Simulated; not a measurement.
## Geometry relaxation of GeSiS (part 1 of 2)

System: GeSiS (slab, 3 atoms in the cell).
Method: DFT PBE+D3(BJ), scalar-relativistic, plane waves, PAW, PAW set soft_1, spin-polarised.

The input holds or restrains some coordinates. Forces given for the steps count only the free coordinates. Figures and captions count atoms from 1; the log counts them from 0 in places.

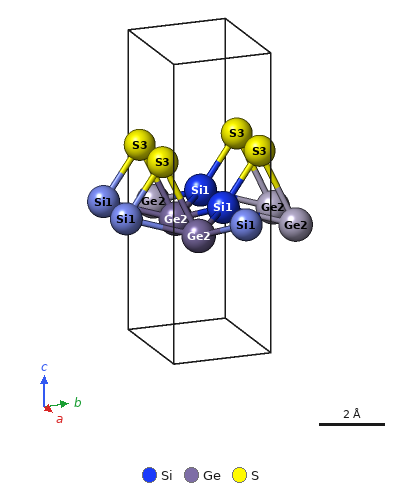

**Figure 1.** The starting structure (ball-and-stick view of the 2 × 1 repeat of the cell, with the vacuum cut short, seen slightly off an axis; neighbours outside the cell are drawn fainter; atoms are numbered from 1 in the order of the input). An atom can appear more than once, as a periodic image. Near neighbours in the periodic cell (some may lie outside the picture): Si has 3 Ge at 2.34 Å and 1 S at 2.07 Å; Ge has 1 S at 2.58 Å and 3 Si at 2.34 Å; S has 1 Ge at 2.58 Å and 1 Si at 2.07 Å.

Input:
```yaml
crystal:
  lattice:
    - [3.9206519405, 0.0, 0.0]
    - [-1.9603259702, 3.3953841799, 0.0]
    - [0.0, 0.0, 16.0880085019]
  atoms:
    - { symbol: Si, position: [0.3333333333, 0.6666666667, 0.2851818795] }
    - { symbol: Ge, position: [0.6666666667, 0.3333333333, 0.2486323897] }
    - { symbol: S, position: [0.5, 1.0, 0.3930630879], spin: 2.0 }
basis:
  ecutwfc: 420
kpoints:
  mp_grid: { grid: [9, 9, 1] }
hamiltonian:
  xc: pbe
  pseudopotentials: { kind: paw, paw: { folder: soft_1 } }
  dispersion: d3bj
scf:
  occupations: { method: gaussian, width: 0.1 }
output:
  forces: true
  eigenvalues: true
  populations: true
magnetization:
  spin_polarized: true
relax:
  adjacent_minimum: "off"
  f_tol: 0.025
  max_steps: 16
  constraints: [{ sites: [0, 1] }, { sites: [2], fix: xy }]
efield:
  axis: 3
  dipole_correction: true
  ramp_width: 0.04
```

Hardware: 1 thread of AMD EPYC (Zen 5), 32 GiB of memory available, shared host.

Run as:
```bash
dft run input.yaml --threads 1 --pin off --max-ram 3072MiB --backend cpu --events-out ev --progress --plain --runs-dir out
```

What the program printed:
```
Engine: dft, x86_64-unknown-linux-gnu
Pseudopotentials: kind: paw
Pseudopotential: Si, paw, valence charge 4, recommended cutoff 420 eV (normal), [file]
Pseudopotential: Ge, paw, valence charge 14, recommended cutoff 420 eV (normal), [file]
Pseudopotential: S, paw, valence charge 6, recommended cutoff 420 eV (normal), [file]
Functional definition: PBE
  parameter kappa = 0.804
  parameter beta = 0.06672455060314922
  exchange = pbe_x(kappa = kappa, mu = beta*pi^2/3)
  correlation = pbe_c(beta = beta)
Crystal: 3 atoms, lattice volume = 214.165 Å³
Basis set: ecut = 420 eV, 4229 PW (Γ), exchange–correlation on 54×54×216 points (8 copies of the dense FFT grid, shifted against one another)
Bands: 17, of which v1, the nominal top of the filled ones, is band 12 counted from 1 (11 counted from 0)
Symmetry: 2 space group operations
k-points: 25 of 81 (time reversal used)
Non-local potential: Si, projectors of the file, l = 0: 2, l = 1: 2, l = 2: 1
Non-local potential: Ge, projectors of the file, l = 0: 2, l = 1: 2, l = 2: 3, l = 3: 1
Non-local potential: S, projectors of the file, l = 0: 2, l = 1: 2, l = 2: 1
PAW form: soft (Blöchl's): semilocal exchange-correlation on the pseudo side does not see the compensation charge
PAW one-centre angular grid: Si, 110 points (default); XC on 64 Gauss nodes
PAW one-centre angular grid: Ge, 590 points (default); XC on 64 Gauss nodes
PAW one-centre angular grid: S, 110 points (default); XC on 64 Gauss nodes
Initial density: superposition of atomic densities (neutral atoms: chi_scale 0, normalization atom)
Starting moments: Σ|m| = 2 μB on 1 of 3 sites
Initial wavefunctions: pseudopotential atomic-orbital guess
Functional: x = pbe(κ = 0.804, μ = 0.2195149727645171), c = pbe(β = 0.06672455060314922)
SCF iter   1: F=—  HF=-5832.685244 eV  |F-HF|=—  |Δ(HF+E_count)|=         —  Δρ=2.47e-2 (↑1.68e-2 ↓2.47e-2)  dr2=2.17e0  dr2_m=6.00e-1  M=0.000 μB ∫|m|=0.499 μB  β_m=0.30  ethr=3.10e-3  p=-0.000 e·Å  D=-1.18e-6 V/Å  ΔV_dip=0.00 eV  dr2_dipole=2.47e-1  V_vac-E_F(+/−)=5.87/5.87 eV  ⟨swp⟩=9.4  Hψ=6495  notcnv=0
efield: sawtooth ramp at fractional position 0.8008 (placed from the atoms, in the widest stretch of the axis that holds none; the zero of the levels goes with the place), width 0.0400; the density the first Hamiltonian is built on has a dipole p = -0.000 e·Å; the dipole correction subtracts the counter field D = -1.18e-6 V/Å, which shifts the + side's vacuum level by +0.00 eV against the − side's; the planar-averaged density in the ramp window peaks in size at 1.3e-6 e/Å³
preconditioner: auto → Resta (q_TF=auto, 1.894 Å⁻¹)  ε∞=1.9  [insulator: Δε(μ)=0.643 eV  Ē_g=9.841 eV  σ=0.100 eV  W_gap=1.00  n_scr=26 (ndim 8)  ℏωp=9.5 eV  f_vac=0.611  D(μ)=0.00/eV (n_scr^D=0)  ε∞_Penn≈1.9  vacuum switching on, ρ_ref=7.0e-3 e/Å³]
spin=Collinear: Resta preconditioning applied to the charge; magnetization (m = ρ↑ − ρ↓) channel mixes plain (no charge-response kernel on spin).
SCF iter   2: F=—  HF=-5832.684664 eV  |F-HF|=—  |Δ(HF+E_count)|=   5.80e-4  Δρ=1.49e-2 (↑1.49e-2 ↓1.49e-2)  dr2=7.57e-1  dr2_m=3.13e-1  M=0.002 μB ∫|m|=0.436 μB  β_m=0.30  ethr=3.10e-3  p=-0.127 e·Å  D=-1.07e-1 V/Å  ΔV_dip=1.72 eV  dr2_dipole=4.65e-2  V_vac-E_F(+/−)=6.12/4.40 eV  ⟨swp⟩=3.5  Hψ=1740  notcnv=0  defer=46  κ⁻¹=1.0e0(r=1)
SCF iter   3: F=—  HF=-5832.761862 eV  |F-HF|=—  |Δ(HF+E_count)|=   7.72e-2  Δρ=1.22e-2 (↑9.91e-3 ↓1.22e-2)  dr2=3.09e-1  dr2_m=1.76e-1  M=0.000 μB ∫|m|=0.327 μB  β_m=0.30  ethr=3.10e-3  p=-0.083 e·Å  D=-7.02e-2 V/Å  ΔV_dip=1.13 eV  dr2_dipole=1.02e-2  V_vac-E_F(+/−)=5.63/4.50 eV  ⟨swp⟩=2.6  Hψ=1054  notcnv=0  defer=46  κ⁻¹=5.4e-2(r=2)
SCF iter   4: F=—  HF=-5832.801376 eV  |F-HF|=—  |Δ(HF+E_count)|=   3.95e-2  Δρ=7.40e-3 (↑7.40e-3 ↓7.11e-3)  dr2=3.53e-2  dr2_m=9.54e-2  M=0.000 μB ∫|m|=0.266 μB  β_m=0.30  ethr=1.29e-3  p=-0.115 e·Å  D=-9.73e-2 V/Å  ΔV_dip=1.57 eV  dr2_dipole=7.91e-6  V_vac-E_F(+/−)=5.27/3.70 eV  ⟨swp⟩=3.7  Hψ=1726  notcnv=0  defer=45  κ⁻¹=1.6e-3(r=3)
SCF iter   5: F=—  HF=-5832.849955 eV  |F-HF|=—  |Δ(HF+E_count)|=   4.86e-2  Δρ=5.45e-3 (↑5.09e-3 ↓5.45e-3)  dr2=1.12e-2  dr2_m=5.36e-2  M=0.000 μB ∫|m|=0.209 μB  β_m=0.30  ethr=1.47e-4  p=-0.118 e·Å  D=-9.94e-2 V/Å  ΔV_dip=1.60 eV  dr2_dipole=1.52e-3  V_vac-E_F(+/−)=5.32/3.72 eV  ⟨swp⟩=2.3  Hψ=1438  notcnv=0  defer=45  κ⁻¹=2.2e-4(r=4)
SCF iter   6: F=—  HF=-5832.876439 eV  |F-HF|=—  |Δ(HF+E_count)|=   2.65e-2  Δρ=4.08e-3 (↑4.08e-3 ↓3.78e-3)  dr2=1.50e-3  dr2_m=3.02e-2  M=0.000 μB ∫|m|=0.169 μB  β_m=0.30  ethr=4.67e-5  p=-0.128 e·Å  D=-1.08e-1 V/Å  ΔV_dip=1.74 eV  dr2_dipole=6.66e-5  V_vac-E_F(+/−)=5.28/3.53 eV  ⟨swp⟩=2.0  Hψ=1161  notcnv=0  defer=45  κ⁻¹=8.4e-5(r=5)
SCF iter   7: F=—  HF=-5832.892058 eV  |F-HF|=—  |Δ(HF+E_count)|=   1.56e-2  Δρ=3.02e-3 (↑2.91e-3 ↓3.02e-3)  dr2=2.64e-4  dr2_m=1.72e-2  M=0.000 μB ∫|m|=0.136 μB  β_m=0.30  ethr=6.26e-6  p=-0.127 e·Å  D=-1.08e-1 V/Å  ΔV_dip=1.73 eV  dr2_dipole=3.90e-5  V_vac-E_F(+/−)=5.31/3.58 eV  ⟨swp⟩=2.0  Hψ=1163  notcnv=0  defer=44  κ⁻¹=8.6e-6(r=6)
SCF iter   8: F=—  HF=-5832.901078 eV  |F-HF|=—  |Δ(HF+E_count)|=   9.02e-3  Δρ=2.25e-3 (↑2.25e-3 ↓2.25e-3)  dr2=2.62e-5  dr2_m=9.96e-3  M=0.000 μB ∫|m|=0.110 μB  β_m=0.30  ethr=1.10e-6  p=-0.129 e·Å  D=-1.09e-1 V/Å  ΔV_dip=1.76 eV  dr2_dipole=3.53e-6  V_vac-E_F(+/−)=5.31/3.56 eV  ⟨swp⟩=2.0  Hψ=1169  notcnv=0  defer=44
Mixer restart at iter 8: flushing history
spin-set hold released at iteration 8 (site moments contracting): the magnetisation degrees of freedom join the quasi-Newton model from the next iteration; the mixer history was flushed
SCF iter   9: F=—  HF=-5832.906311 eV  |F-HF|=—  |Δ(HF+E_count)|=   5.23e-3  Δρ=1.74e-3 (↑1.71e-3 ↓1.74e-3)  dr2=1.57e-5  dr2_m=5.82e-3  M=0.000 μB ∫|m|=0.089 μB  β_m=0.65  ethr=6.51e-8  p=-0.129 e·Å  D=-1.09e-1 V/Å  ΔV_dip=1.75 eV  dr2_dipole=2.18e-6  V_vac-E_F(+/−)=5.32/3.57 eV  ⟨swp⟩=15.3  Hψ=6038  notcnv=0
density mixer auto → msr1: gapped (density of states about μ 0.23 of a free-electron gas's, 26 screened modes)
SCF iter  10: F=—  HF=-5832.914544 eV  |F-HF|=—  |Δ(HF+E_count)|=   8.23e-3  Δρ=3.65e-4 (↑3.65e-4 ↓1.31e-4)  dr2=2.85e-3  dr2_m=5.80e-5  M=-0.000 μB ∫|m|=0.017 μB  β_m=0.46  ethr=6.51e-8  p=-0.134 e·Å  D=-1.13e-1 V/Å  ΔV_dip=1.82 eV  dr2_dipole=8.57e-4  V_vac-E_F(+/−)=5.37/3.55 eV  ⟨swp⟩=13.3  Hψ=5932  notcnv=0
SCF iter  11: F=—  HF=-5832.914164 eV  |F-HF|=—  |Δ(HF+E_count)|=   3.80e-4  Δρ=1.71e-4 (↑1.65e-4 ↓1.71e-4)  dr2=2.67e-6  dr2_m=5.54e-5  M=-0.000 μB ∫|m|=0.015 μB  β_m=0.73  ethr=6.55e-8  p=-0.129 e·Å  D=-1.09e-1 V/Å  ΔV_dip=1.75 eV  dr2_dipole=8.86e-7  V_vac-E_F(+/−)=5.34/3.59 eV  ⟨swp⟩=3.2  Hψ=1635  notcnv=0
SCF iter  12: F=—  HF=-5832.914320 eV  |F-HF|=—  |Δ(HF+E_count)|=   1.56e-4  Δρ=7.44e-5 (↑7.00e-5 ↓7.44e-5)  dr2=8.15e-7  dr2_m=1.02e-5  M=-0.000 μB ∫|m|=0.007 μB  β_m=0.87  ethr=1.11e-8  p=-0.129 e·Å  D=-1.09e-1 V/Å  ΔV_dip=1.75 eV  dr2_dipole=1.49e-7  V_vac-E_F(+/−)=5.34/3.59 eV  ⟨swp⟩=11.1  Hψ=4586  notcnv=0
iter 13 did not close the SCF: its close was put off for a magnetic moment that had not settled (scf_convergence_deferred on its scf_iter line)
SCF iter  13: F=-5832.914356 eV  HF=-5832.914356 eV  |F-HF|=1.33e-7  |Δ(HF+E_count)|=   3.59e-5  Δρ=1.34e-5 (↑1.01e-5 ↓1.34e-5)  dr2=6.11e-7  dr2_m=2.25e-7  M=-0.000 μB ∫|m|=0.001 μB  β_m=0.86  ethr=3.39e-9  p=-0.129 e·Å  D=-1.09e-1 V/Å  ΔV_dip=1.75 eV  dr2_dipole=3.31e-11  V_vac-E_F(+/−)=5.34/3.59 eV  ⟨swp⟩=4.7  Hψ=4324  notcnv=0
iter 14 did not close the SCF: its close was put off for a magnetic moment that had not settled (scf_convergence_deferred on its scf_iter line)
SCF iter  14: F=-5832.914357 eV  HF=-5832.914357 eV  |F-HF|=4.79e-8  |Δ(HF+E_count)|=   4.21e-7  Δρ=6.31e-6 (↑6.31e-6 ↓4.04e-6)  dr2=1.34e-7  dr2_m=4.47e-8  M=-0.000 μB ∫|m|=0.000 μB  β_m=0.84  ethr=2.54e-9  p=-0.129 e·Å  D=-1.09e-1 V/Å  ΔV_dip=1.76 eV  dr2_dipole=9.11e-10  V_vac-E_F(+/−)=5.34/3.58 eV  ⟨swp⟩=3.6  Hψ=3353  notcnv=0
iter 15 did not close the SCF: its close was put off for a magnetic moment that had not settled (scf_convergence_deferred on its scf_iter line)
SCF iter  15: F=-5832.914357 eV  HF=-5832.914357 eV  |F-HF|=4.88e-10  |Δ(HF+E_count)|=   7.33e-8  Δρ=2.14e-6 (↑2.14e-6 ↓1.69e-6)  dr2=1.22e-8  dr2_m=5.93e-9  M=-0.000 μB ∫|m|=0.000 μB  β_m=0.84  ethr=5.57e-10  p=-0.129 e·Å  D=-1.09e-1 V/Å  ΔV_dip=1.76 eV  dr2_dipole=1.75e-11  V_vac-E_F(+/−)=5.34/3.58 eV  ⟨swp⟩=1.6  Hψ=2875  notcnv=0
SCF iter  16: F=-5832.914357 eV  HF=-5832.914357 eV  |F-HF|=2.75e-10  |Δ(HF+E_count)|=   1.25e-8  Δρ=5.12e-7 (↑5.12e-7 ↓4.80e-7)  dr2=3.14e-10  dr2_m=4.14e-10  M=-0.000 μB ∫|m|=0.000 μB  ethr=5.10e-11  p=-0.129 e·Å  D=-1.09e-1 V/Å  ΔV_dip=1.76 eV  dr2_dipole=1.05e-18  V_vac-E_F(+/−)=5.34/3.58 eV  ⟨swp⟩=1.5  Hψ=2766  notcnv=0
WARN: the starting moments were not kept: the SCF closed with an absolute magnetisation of 4.0e-5 μB, where they sum to 2 μB in size (1 site). That is at most 0.1 of that sum. Measured as dr2_m measures the in/out step, that magnetisation stands 1.5e-10 eV from none, at or under the dr2_threshold of 1.6e-5 eV: it is no larger than a step whose dr2_m would equal this threshold. The system may hold no moment; this SCF shows only that its start led to no more than that. To try another start: raise the starting moments (crystal.atoms[].spin, magnetization.per_species, magnetization.initial_magnetization, or on a non-collinear deck that types none of these the spinor_matrix: blocks that start its atoms; where the total moment is fixed, keep their sum and leave initial_magnetization as it is; typed ones take the place of any that the run laid by itself, positive ones on a crystal's lanthanoids without a Hubbard term where scf.initial_density.shell_occupations: [] is typed) or, if the notice of its spin-set hold's release reads "site moments contracting" or "site moments show no strong build", lengthen the hold (scf.mixing.spin_hold: { on: { confirm: 4 } }). Each may lead to a state that holds a moment. A second SCF, from the converged charge density, with the starting moments and any scf.initial_density.shell_occupations laid on it anew, would have followed, and was not run: the deck does not ask for one (magnetization.retry_lost_moments is false, the default). To let it run, set magnetization.retry_lost_moments: true and run the deck again, where that key's refused combinations let it; where memory then withholds it, that run's warning says so.
SCF 1 converged in 16 iterations: F = -5832.914357 eV  dr2 = 3.14e-10
  greatest PAW one-centre occupation: 0.998 electrons in one spin orbital (limit 2), on the Ge atom at site 1 (counted from 0), in its partial waves of l = 2
relax step   1: F+E_penalty+E_count = -5832.91435668 eV  Δ(F+E_penalty+E_count) = +0.000e0 eV  max|allowed force component| = 6.759e-1 eV/Å  Δτ_max = 0.0000 Å  (16 SCF iters, dr2 threshold 1.56e-5 eV, accepted)
Initial density: handed on by an earlier stage of this run
Starting moments: Σ|m| = 2 μB on 1 of 3 sites; this step starts from the density that it was given
Initial wavefunctions: those handed on with the density
iter 1 solved again at ethr=3.80e-5 eV; its pass at ethr=3.10e-3 eV (dr2=9.12e-3 eV) is discarded
```

Timing: the run behind this (3 atoms in its input) took 6.9 min of wall time on one thread of AMD EPYC 9R45 (Zen 5). The machine was shared, so the time is rough. The program was a development build.
